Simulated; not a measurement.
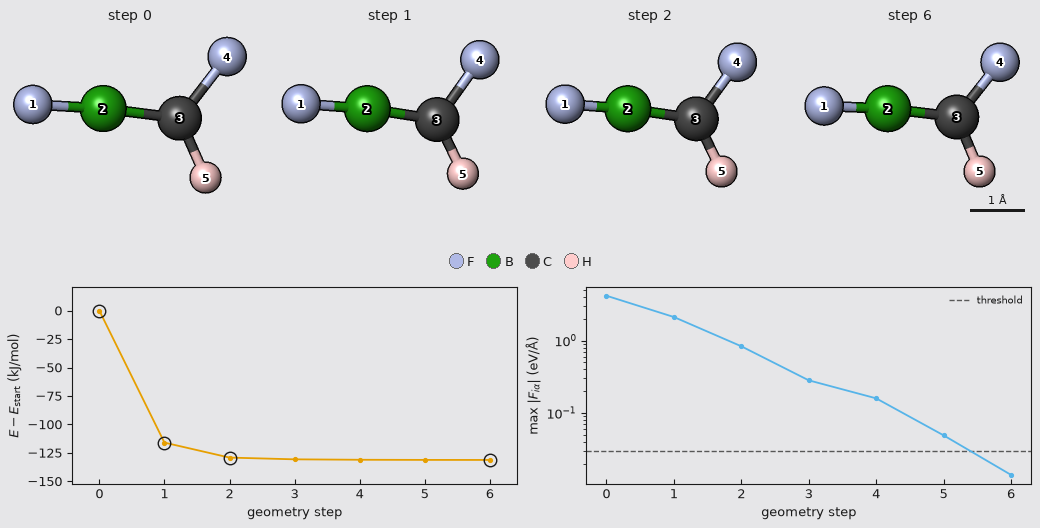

Frames of a relaxation of CHBF2, marked on the history of the run. Style: ball-and-stick. Shown at a tilt.



Theory: RKS PBE-D4/def2-SVP.

Input file:
```yaml
crystal:
  periodic: [false, false, false]
  atoms:
    - {symbol: F, position_ang: [-0.402585, -1.062061, 2.094761]}
    - {symbol: B, position_ang: [-0.179956, -0.422992, 0.829454]}
    - {symbol: C, position_ang: [0.156956, 0.273797, -0.526907]}
    - {symbol: F, position_ang: [-0.875047, 0.656657, -1.572473]}
    - {symbol: H, position_ang: [1.300632, 0.554599, -0.824835]}
basis:
  gaussian: {orbitals: def2-SVP}
hamiltonian: {xc: pbe, dispersion: d4}
relax: {f_tol: 0.03, max_steps: 250}
```

Command:
```bash
dft run in.yaml --threads 2 --pin off --events-out ev --progress --plain --max-ram 4352MiB
```

Question: Describe the path.

Answer: The largest move after the best rigid fit is that of F1, 0.23 Å. Largest moves by element: F 0.23 Å, H 0.17 Å, B 0.09 Å, C 0.06 Å. Some distances before and after: C3–F4 1.518 → 1.360 Å, B2–C3 1.562 → 1.412 Å, F1–B2 1.435 → 1.297 Å, C3–H5 1.215 → 1.106 Å. The energy falls by 131.2 kJ/mol in 6 geometry steps. Largest force component: 4.1 eV/Å at the start, 0.014 eV/Å at the end. Cost: 4.9 s on 2 threads of Intel Xeon Platinum 8488C, with other jobs on the host. From step 0 to 1: F1 moves most (0.17 Å), energy −116.0 kJ/mol. From step 1 to 2: F1 moves most (0.08 Å), energy −13.2 kJ/mol. From step 2 to 6: F4 moves most (0.05 Å), energy −2.07 kJ/mol.

```tsv
step	E − E(0), kJ/mol	largest force component, eV/Å
0	0.00	4.1480
1	-115.98	2.1100
2	-129.16	0.8330
3	-130.68	0.2825
4	-131.06	0.1594
5	-131.18	0.0493
6	-131.22	0.0140
```
